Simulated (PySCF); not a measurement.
**C$_{4}$H$_{6}$BCl$_{2}$Ga (SMILES C#C/C=C/[BH-]1[Cl+][GaH2-][Cl+]1): density, localisation and related maps**

Input

```
{"job": {"kind": "uv", "xc": "wB97X-D", "basis": "def2-SVPD", "nstates": 8, "ntriplets": 3}, "charge": 0, "multiplicity": 1}
C      3.506080     1.305006    -0.728271
C      2.376565     0.953280    -0.517173
C      1.052220     0.554862    -0.258726
C      0.504259    -0.583794    -0.695585
B     -0.984145    -1.008023    -0.387237
Cl    -1.267945    -0.981254     1.508455
Ga    -2.379855     0.972057     1.262706
Cl    -2.168467     0.402568    -0.915879
H      4.492779     1.607623    -0.916202
H      0.471583     1.258994     0.345505
H      1.127943    -1.240245    -1.290015
H     -1.376719    -2.026781    -0.822725
H     -3.847637     0.864757     1.751495
H     -1.507338     2.200501     1.641485
```

Run with:

```sh
OMP_NUM_THREADS=1 python probes_run.py task.json out
```

Geometry: GFN2-xTB.

Computed with wB97X-D/def2-SVPD, SCF density, gas phase in PySCF.

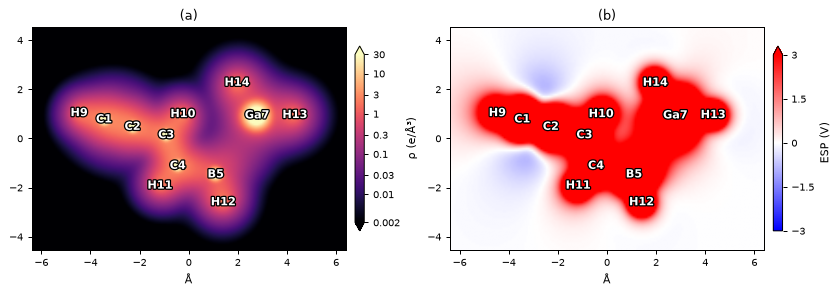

Figure 1. (a) total electron density; (b) electrostatic potential on the plane of atoms C4, C3 and H10.

Describe what can be read from this map.

Answer. The section cuts through C, B, Ga and H sites. C–C (1.20 Å): ρ at the midpoint is about 2.7 e/Å³. C–B (1.58 Å): ρ at the midpoint is about 1.4 e/Å³. C–H (1.05 Å): ρ at the midpoint is about 2.1 e/Å³. C–C (1.34 Å): ρ at the midpoint is about 2.3 e/Å³. B–H (1.18 Å): ρ at the midpoint is about 1.3 e/Å³. In this plane, outside the dense part of the molecule, the potential is most negative (−0.8 V) near C1.

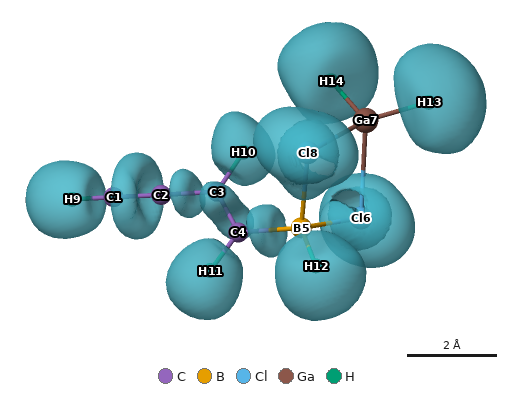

Figure 2. Isosurface of the ELF at 0.8 (cyan), seen at an oblique angle. Core shells and regions of very low density are left out.

Where are the electrons localised?

Answer. The ELF exceeds this value in one region between bonded B–C atoms (shared pairs), three regions between bonded C–C atoms (shared pairs), six regions around hydrogen nuclei and two regions on Cl in which the atom's valence shell and bonds are merged. Along the contacts the grid gives the following. C–C (1.20 Å): the ELF peaks at about 0.85 between the atoms: a multiple bond. C–B (1.58 Å): the ELF peaks at about 1 between the atoms; a covalent bond.

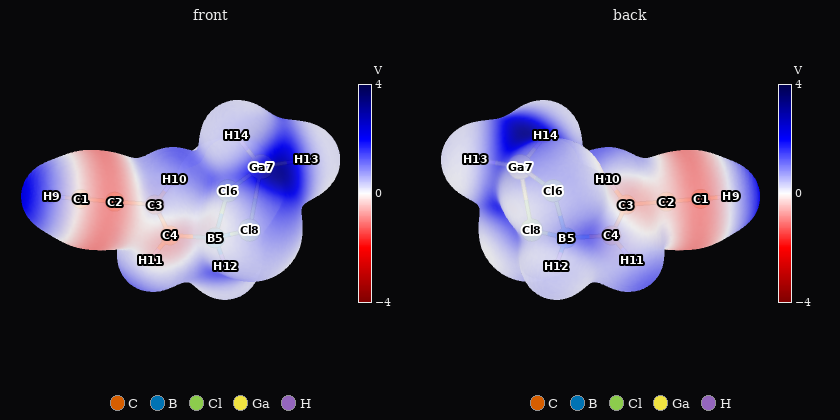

Figure 3. The electrostatic potential painted on the density surface at 0.004 e/bohr³, seen from the front and from behind; the colour scale runs from red (negative) to blue (positive).

Describe the electrostatic potential map.

Answer. The most negative region (about −0.9 V, or −21 kcal/mol for a unit charge) lies over C1 and C2, the most positive (about +3.0 V, or +69 kcal/mol for a unit charge) over Ga7.

How polar is the molecule by this calculation?

Answer. Its dipole moment is 0.54 D.

Cost: the TDDFT wB97X-D/def2-SVPD run behind this (14 atoms in its input) took 2.2 min (wall time) on one thread of Arm Neoverse N1, with a peak memory of 1 GiB. The host was shared, so the time is rough.
